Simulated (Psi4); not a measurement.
Property calculation of LiO

LiO (lithium oxide), multiplicity 2, SMILES [Li][O], computed with HF/cc-pVDZ, UHF (Psi4 1.11).

The geometry comes from this level: GFN2-xTB.

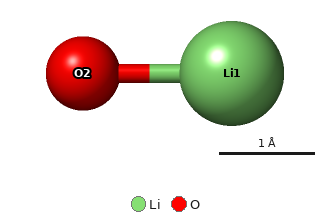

Figure 1. The structure (ball-and-stick view, seen on its broad side; atoms are numbered from 1 in the order of the input). Sticks mark near contacts. Bond lengths as drawn: Li–O 1.57 Å.

Input file (lio.in)
```
memory 1600 mb

molecule system {
  0 2
  Li     0.000000     0.000000     0.000000
  O      0.000000     0.000000     1.565800
  units angstrom
  symmetry c1
}

set basis cc-pVDZ
set reference uhf
set puream true
set scf_type cd
set cholesky_tolerance 0.001
set maxiter 150

result, w = energy('scf', return_wfn=True)
oeprop(w, 'DIPOLE', 'QUADRUPOLE', 'MULLIKEN_CHARGES', 'LOWDIN_CHARGES')
print_variables()
```

Launch command:
```bash
psi4 -n 1 lio.in lio.out
```

Output
```
Psi4 1.11 release

   => Loading Basis Set <=

    Name: CC-PVDZ
    Role: ORBITAL
    Keyword: BASIS

         ---------------------------------------------------------
                                   SCF
                              UHF Reference
                        1 Threads,   1525 MiB Core
         ---------------------------------------------------------

  ==> Geometry <==

    Molecular point group: c1
    Full point group: C_inf_v

    Geometry (in Angstrom), charge = 0, multiplicity = 2:

       Center              X                  Y                   Z               Mass
    ------------   -----------------  -----------------  -----------------  -----------------
         LI           0.000000000000     0.000000000000    -1.088389313724     7.016003436600
         O            0.000000000000     0.000000000000     0.477410686276    15.994914619570

  Running in c1 symmetry.

  Rotational constants: A = ************  B =      1.40989  C =      1.40989 [cm^-1]
  Rotational constants: A = ************  B =  42267.52795  C =  42267.52795 [MHz]
  Nuclear repulsion =    8.111031457453059

  Charge       = 0
  Multiplicity = 2
  Electrons    = 11
  Nalpha       = 6
  Nbeta        = 5

  ==> Algorithm <==

  SCF Algorithm Type is CD.
  DIIS enabled.
  MOM disabled.
  Fractional occupation disabled.
  Guess Type is SAD.
  Energy threshold   = 1.00e-06
  Density threshold  = 1.00e-06
  Integral threshold = 1.00e-12

  ==> Primary Basis <==

  Basis Set: CC-PVDZ
    Blend: CC-PVDZ
    Number of shells: 12
    Number of basis functions: 28
    Number of Cartesian functions: 30
    Spherical Harmonics?: true
    Max angular momentum: 2

  ==> Integral Setup <==

  ==> CDJK: Cholesky-decomposed J/K Matrices <==

    J tasked:                     Yes
    K tasked:                     Yes
    wK tasked:                     No
    Integrals threads:              1
    Memory [MiB]:                1144
    Algorithm:                   Core
    Integral Cache:              NONE
    Schwarz Cutoff:             1E-12
    Cholesky tolerance:      1.00E-03
    No. Cholesky vectors:          99

  Minimum eigenvalue in the overlap matrix is 1.5257726263E-02.
  Reciprocal condition number of the overlap matrix is 5.6446567146E-03.
    Using symmetric orthogonalization.

  ==> Pre-Iterations <==

  SCF Guess: Superposition of Atomic Densities via on-the-fly atomic UHF (no occupation information).

   -------------------------
    Irrep   Nso     Nmo
   -------------------------
     A         28      28
   -------------------------
    Total      28      28
   -------------------------

  ==> Iterations <==

                        Total Energy        Delta E     RMS |[F,P]|

   @UHF iter SAD:   -81.27762041434374   -8.12776e+01   0.00000e+00
   @UHF iter   1:   -82.21478063963070   -9.37160e-01   1.27080e-02 ADIIS/DIIS
   @UHF iter   2:   -82.26025989727577   -4.54793e-02   7.45571e-03 ADIIS/DIIS
   @UHF iter   3:   -82.27631962690478   -1.60597e-02   6.17023e-04 ADIIS/DIIS
   @UHF iter   4:   -82.27671220571793   -3.92579e-04   2.50307e-04 ADIIS/DIIS
   @UHF iter   5:   -82.27681161791119   -9.94122e-05   1.06495e-04 ADIIS/DIIS
   @UHF iter   6:   -82.27683656220155   -2.49443e-05   3.93458e-05 DIIS
   @UHF iter   7:   -82.27684040477733   -3.84258e-06   1.04034e-05 DIIS
   @UHF iter   8:   -82.27684063513750   -2.30360e-07   2.42721e-06 DIIS
   @UHF iter   9:   -82.27684064305164   -7.91414e-09   4.47035e-07 DIIS
  Energy and wave function converged.

  ==> Post-Iterations <==

   @Spin Contamination Metric:   6.575525768E-03
   @S^2 Expected:                7.500000000E-01
   @S^2 Observed:                7.565755258E-01
   @S   Expected:                5.000000000E-01
   @S   Observed:                5.000000000E-01

    Orbital Energies [Eh]
    ---------------------

    Alpha Occupied:

       1A    -20.474789     2A     -2.436559     3A     -1.183376
       4A     -0.496123     5A     -0.429532     6A     -0.406607

    Alpha Virtual:

       7A     -0.001210     8A      0.047994     9A      0.052063
      10A      0.086079    11A      0.157130    12A      0.189783
      13A      0.195687    14A      0.294194    15A      0.336359
      16A      0.336766    17A      0.395133    18A      0.413179
      19A      0.504936    20A      1.402795    21A      1.430432
      22A      1.489184    23A      2.156545    24A      2.981327
      25A      3.012384    26A      3.016017    27A      3.050725
      28A      3.076475

    Beta Occupied:

       1A    -20.438080     2A     -2.437032     3A     -1.019901
       4A     -0.384751     5A     -0.353533

    Beta Virtual:

       6A     -0.001089     7A      0.039905     8A      0.053187
       9A      0.087422    10A      0.154832    11A      0.157391
      12A      0.196045    13A      0.242763    14A      0.298281
      15A      0.337976    16A      0.338174    17A      0.418755
      18A      0.475077    19A      0.518690    20A      1.426638
      21A      1.516743    22A      1.599022    23A      2.199999
      24A      3.063346    25A      3.096328    26A      3.129839
      27A      3.130124    28A      3.137880

    Final Occupation by Irrep:
              A
    DOCC [     5 ]
    SOCC [     1 ]
    NA   [     6 ]
    NB   [     5 ]

  @UHF Final Energy:   -82.27684064305164

   => Energetics <=

    Nuclear Repulsion Energy =              8.1110314574530591
    One-Electron Energy =                -130.7154623937388180
    Two-Electron Energy =                  40.3275902932341097
    Total Energy =                        -82.2768406430516421

  UHF NO Occupations:
  HONO-2 :    4  A 1.9989175
  HONO-1 :    5  A 1.9981607
  HONO-0 :    6  A 1.0000000
  LUNO+0 :    7  A 0.0018393
  LUNO+1 :    8  A 0.0010825
  LUNO+2 :    9  A 0.0003680
  LUNO+3 :   10  A 0.0000002

Computation Completed

Properties will be evaluated at   0.000000,   0.000000,   0.000000 [a0]

Properties computed using the SCF density matrix

 Multipole Moments:

 ------------------------------------------------------------------------------------
     Multipole            Electronic (a.u.)      Nuclear  (a.u.)        Total (a.u.)
 ------------------------------------------------------------------------------------

 L = 1.  Multiply by 2.5417464519 to convert [e a0] to [Debye]
 Dipole X            :          0.0000000            0.0000000            0.0000000
 Dipole Y            :         -0.0000000            0.0000000           -0.0000000
 Dipole Z            :         -3.5488272            1.0471304           -2.5016968
 Magnitude           :                                                    2.5016968

 ------------------------------------------------------------------------------------

	total time  =          1 seconds =       0.02 minutes

Properties will be evaluated at   0.000000,   0.000000,   0.000000 [a0]
OEProp: No title given, name of density matrix used for the following properties is 'SCF alpha density'

 Multipole Moments:

 ------------------------------------------------------------------------------------
     Multipole            Electronic (a.u.)      Nuclear  (a.u.)        Total (a.u.)
 ------------------------------------------------------------------------------------

 L = 1.  Multiply by 2.5417464519 to convert [e a0] to [Debye]
 Dipole X            :          0.0000000            0.0000000            0.0000000
 Dipole Y            :         -0.0000000            0.0000000           -0.0000000
 Dipole Z            :         -3.5488272            1.0471304           -2.5016968
 Magnitude           :                                                    2.5016968

 L = 2.  Multiply by 1.3450342976 to convert [e a0^2] to [Debye ang]
 Quadrupole XX       :         -5.1271268            0.0000000           -5.1271268
 Quadrupole XY       :         -0.0016661            0.0000000           -0.0016661
 Quadrupole XZ       :         -0.0000000            0.0000000           -0.0000000
 Quadrupole YY       :         -6.5132956            0.0000000           -6.5132956
 Quadrupole YZ       :          0.0000000            0.0000000            0.0000000
 Quadrupole ZZ       :        -21.3632296           19.2021213           -2.1611083
 Traceless XX        :          5.8740905           -6.4007071           -0.5266166
 Traceless YY        :          4.4879217           -6.4007071           -1.9127854
 Traceless ZZ        :        -10.3620123           12.8014142            2.4394019

 ------------------------------------------------------------------------------------
  Mulliken Charges: (a.u.)
   Center  Symbol    Alpha    Beta     Spin     Total
       1    LI     1.19749  1.21124 -0.01375  0.59126
       2     O     4.80251  3.78876  1.01375 -0.59126

   Total alpha =  6.00000, Total beta =  5.00000, Total charge = -0.00000

  Lowdin Charges: (a.u.)
   Center  Symbol    Alpha    Beta     Spin     Total
       1    LI     1.32115  1.29627  0.02488  0.38258
       2     O     4.67885  3.70373  0.97512 -0.38258

  Total alpha =  6.00000, Total beta =  5.00000, Total charge = -0.00000

  Variable Map:
  ----------------------------------------------------------------------------
  "CURRENT ENERGY"           =>     -82.276840643052
  "CURRENT REFERENCE ENERGY" =>     -82.276840643052
  "DD SOLVATION ENERGY"      =>       0.000000000000
  "HF KINETIC ENERGY"        =>      82.432327283118
  "HF POTENTIAL ENERGY"      =>    -164.709167926169
  "HF TOTAL ENERGY"          =>     -82.276840643052
  "HF VIRIAL RATIO"          =>       1.998113766223
  "NUCLEAR REPULSION ENERGY" =>       8.111031457453
  "ONE-ELECTRON ENERGY"      =>    -130.715462393739
  "PCM POLARIZATION ENERGY"  =>       0.000000000000
  "PE ENERGY"                =>       0.000000000000
  "SCF ITERATION ENERGY"     =>     -82.276840643052
  "SCF ITERATIONS"           =>       9.000000000000
  "SCF TOTAL ENERGY"         =>     -82.276840643052
  "TWO-ELECTRON ENERGY"      =>      40.327590293234

  Array Variable Map:
  ----------------------------------------------------------------------------
  "CURRENT DIPOLE"           =>       0.000000000000 ... -2.501696778275 1 by 3
  "DIPOLE"                   =>       0.000000000000 ... -2.501696778275 1 by 3
  "QUADRUPOLE"               =>      -5.127126801405 ... -2.161108329761 1 by 6
  "SCF DIPOLE"               =>       0.000000000000 ... -2.501696778275 1 by 3
  "SCF TOTAL ENERGIES"       =>     -81.277620414344 ... -82.276840643052 1 by 10

    Psi4 run time: 0:00:00.58
```

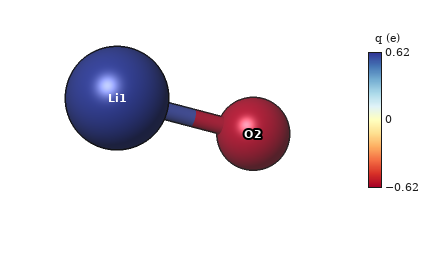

Figure 2. Mulliken charges, as the colour of each atom (ball-and-stick view, seen at an oblique angle; atoms are numbered from 1 in the order of the input). By element: Li +0.59 and O −0.59 e.

Results in brief

```csv
quantity,value
outcome,converged
total energy,−82.276841 hartree
basis functions,28
⟨S²⟩,0.757
dipole moment,6.36 D
hardware,"1 thread of Intel Xeon (Emerald Rapids), 16 GiB of memory available, shared host"
wall time,1.4 s
peak memory,0.24 GiB
```
